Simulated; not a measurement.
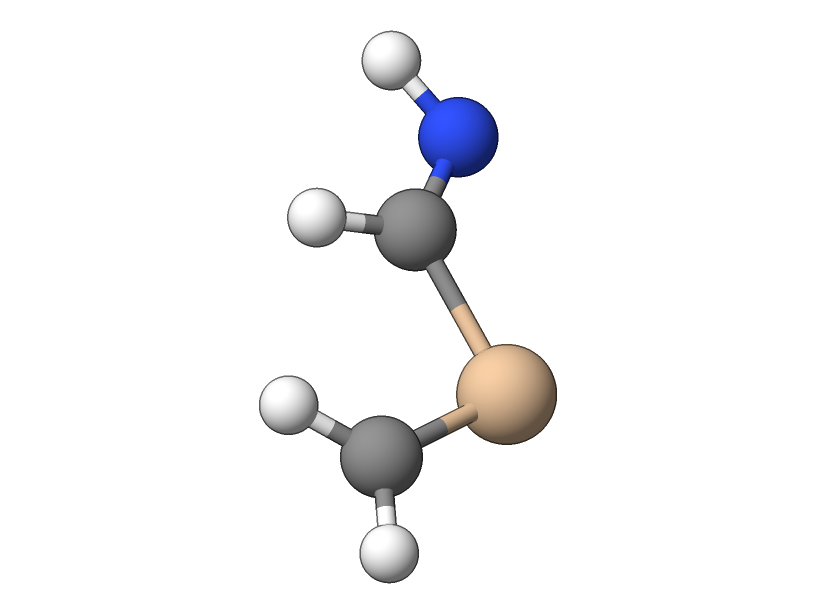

Rendered structure (ball-and-stick style). Every bond is drawn as one stick, whatever its order. Colours: carbon grey, silicon light orange, nitrogen blue, hydrogen white.

The species has charge −1 and is a spin singlet. Computed geometry: PBE0-D4/def2-TZVPD optimisation. No frequency run is at hand to confirm it as a minimum.

**Count the atoms of each element.**

C2H4NSi(-), 8 atoms: 2 carbon, 4 hydrogen, 1 nitrogen and 1 silicon.

**How many sets of symmetry-equivalent atoms are there?**

8: 1 C, 1 Si, 1 C, 1 N, 1 H, 1 H, 1 H, 1 H.

**Which point group does it belong to?**

Cs.

A run of the PBE0-D4/def2-TZVPD calculation behind this (8 atoms in its input) took 36 s of wall time on 2 threads of Arm Neoverse V2. The host was shared with other jobs. The program was a development build.
